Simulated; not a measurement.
**Sc3TiSe: one candidate of a structure search**

The task: take a trial cell of Sc3TiSe to zero force and stress.

Method: DFT PBE, scalar-relativistic, plane waves, PAW.

1 further run of the same task is left out (it didn't finish).

### 1 Starting point

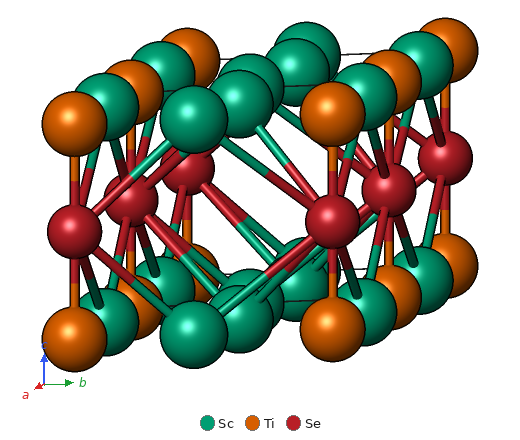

The starting structure, seen slightly off an axis (scandium teal, titanium orange, selenium red). 2×1×1 cells are drawn. Atoms on the faces are drawn again on the opposite ones.

As a file:

```
Sc Ti Se
1.0
     5.21360    0.00000    0.00000
    -2.60680    4.51511    0.00000
     0.00000    0.00000    4.16247
Sc Ti Se
3 1 1
Direct
  0.46234 0.00000 0.00000
  0.00000 0.46234 0.00000
  0.53766 0.53766 0.00000
  0.00000 0.00000 0.00000
  0.00000 0.00000 0.50000
```

Recipe of the guess: random cell by space group and Wyckoff sites (P-62m, No. 189). Lengths come from tabulated atomic sizes and are only a guess.

### 2 Probe: one point on a coarse mesh

Input file input.yaml:

```yaml
crystal:
  lattice:
    - [5.21359571, 0.0, 0.0]
    - [-2.60679786, 4.51510633, 0.0]
    - [0.0, 0.0, 4.16247337]
  atoms:
    - { symbol: Sc, position: [0.46233546, 0.0, 0.0] }
    - { symbol: Sc, position: [0.0, 0.46233546, 0.0] }
    - { symbol: Sc, position: [0.53766454, 0.53766454, 0.0] }
    - { symbol: Ti, position: [0.0, 0.0, 0.0], spin: 1.0 }
    - { symbol: Se, position: [0.0, 0.0, 0.5] }
basis:
  ecutwfc: 420
kpoints:
  mp_grid: { grid: [6, 6, 4] }
hamiltonian:
  xc: pbe
scf:
  occupations: { method: gaussian, width: 0.1 }
  lower_state_search: "off"
output:
  forces: true
  stress: true
  eigenvalues: true
  populations: true
magnetization:
  spin_polarized: true
```

The run is started by

```
$ dft run input.yaml --threads 1 --pin off --max-ram 2560MiB --backend cpu --events-out ev --progress --plain --runs-dir out
```

Output, shortened:

```text
[...]
SCF converged after 19 iterations
Magnetization: 0.0000 μB (30.5000 up, 30.5000 down)
Absolute magnetization: 0.0000 μB (∫|ρ↑−ρ↓|, with the PAW one-centre terms)
Spin contamination: 0.0000 ħ² per cell (⟨S²⟩ above its minimum at these occupations)
Per-site moments (μB) at R_I (Å): [(2.7848200724041393e-6, 0.9943024454788478), (2.78482007278938e-6, 0.9943024454788478), (2.78482007294544e-6, 0.9943024454788479), (2.3864971027879874e-6, 0.8585101325625), (3.0742779467332585e-7, 0.8585101325625)]
Free energy (F): -14370.062388 eV
[...]
E sigma→0 (E₀):  -14370.049888 eV
Entropy (-TS):   -0.025001 eV (-5.000 meV/atom)
Fermi energy:    12.135428 eV
[...]
  atom   2  Sc    -0.14214335     0.24619950     0.00000000
  atom   3  Sc    -0.14214335    -0.24619950     0.00000000
  atom   4  Ti     0.00000000     0.00000000    -0.00000000
  atom   5  Se    -0.00000000    -0.00000000     0.00000000
[...]
--- Stress (GPa, compression-positive) ---
       28.728187      -0.000000       0.000000
       -0.000000      28.728187      -0.000000
        0.000000      -0.000000      42.270181
  P = ⅓ Tr σ = 33.2422 GPa (332.422 kbar)
--- Band table (eV; the first three rows and the last of 42) ---
[...]
--- Löwdin populations: 5 sites ---
  site symbol       q [e]    m [muB]
     0     Sc     10.8345     0.0000
     1     Sc     10.8345     0.0000
     2     Sc     10.8345     0.0000
     3     Ti     12.1517     0.0000
     4     Se     15.9817    -0.0000
  spilling = 0.005955 (of n_electrons = 61.000000)
```

Wall time 18 s (1 thread of Intel Xeon Platinum 8488C (Sapphire Rapids), shared host); peak memory 0.48 GiB.

Site by site:

```csv
atom,Löwdin electrons
Sc1,10.83
Sc2,10.83
Sc3,10.83
Ti4,12.15
Se5,15.98
```

The Löwdin counts miss 0.36 of the 61 electrons, which the atomic orbitals do not span, so they are no charges.

From the probe: pressure 33.2 GPa, largest force 0.28 eV/Å, gap on this mesh none (metal). A guess like this is first relaxed loosely on the coarse mesh.

(Part 1 of 3 ends here.)
